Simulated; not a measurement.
**Run report: CH2F2, single-point calculation**

CH2F2, computed with r2SCANh/pcseg-1, RKS.

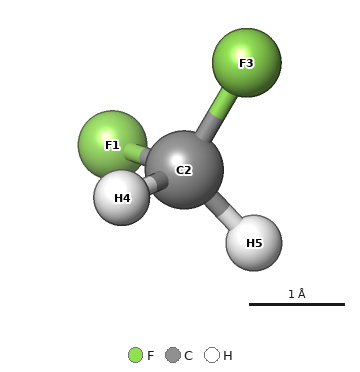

The structure (ball-and-stick view, seen at a tilt; atoms are numbered from 1 in the order of the input). Bond lengths as drawn: C–F 1.35 Å and C–H 1.09 Å.

### The input
```yaml
basis:
  gaussian:
    orbitals: pcseg-1.json
crystal:
  periodic: [false, false, false]
  atoms:
    - {symbol: F, position_ang: [0.587040, 2.689910, -1.007420]}
    - {symbol: C, position_ang: [0.778250, 3.983130, -1.350100]}
    - {symbol: F, position_ang: [-0.149180, 4.738120, -0.720590]}
    - {symbol: H, position_ang: [1.771490, 4.293110, -1.014050]}
    - {symbol: H, position_ang: [0.640830, 4.085030, -2.430170]}
hamiltonian:
  xc: {name: r2SCANh}
```

Run on 1 thread of Intel Xeon @ 2.50GHz (Skylake/Cascade Lake), 189 GiB of memory available, shared host.

Launch command:
```bash
dft run input.yaml --threads 1 --pin off --max-ram 2610MiB --events-out events.jsonl --progress --plain --runs-dir runs
```

### What the program printed
```
Functional definition: r2SCANh
  name "r2SCANh"
  parameter a = 0.1
  parameter k0 = 0.174
  parameter k1 = 0.065
  parameter a1 = 4.9479
  exchange = (1 - a)*r2scan_x(k0 = k0, k1 = k1, a1 = a1) + a*exact_x
  correlation = r2scan_c
562 factors; their error is unknown
mean field evaluation 1: about -6497.2695 eV, gradient 2.6e1 eV
mean field evaluation 2: about -6497.1659 eV, gradient 2.9e1 eV
mean field evaluation 4: about -6498.3812 eV, gradient 9.8e-1 eV
mean field evaluation 8: about -6498.3635 eV, gradient 1.6e-3 eV
mean field -6498.36352482 eV, -238.8104547883 hartree, gradient 2.3e-5 eV, S^2 0.000000; 0 other end points of the search recorded, 0 dependent functions left out
reference -6498.36352999 eV, -238.8104549781 hartree; 13, 13 occupied and 39, 39 virtual orbitals, 562 factors
Total energy: -6498.36352999 eV, -238.8104549781 hartree
```

### Key numbers

| quantity | value |
| --- | --- |
| outcome | converged |
| total energy | −238.810455 hartree |
| basis functions | 52 |
| SCF solution under orbital rotations | stable |
| wall time | 2.7 s |
| peak memory | 0.11 GiB |
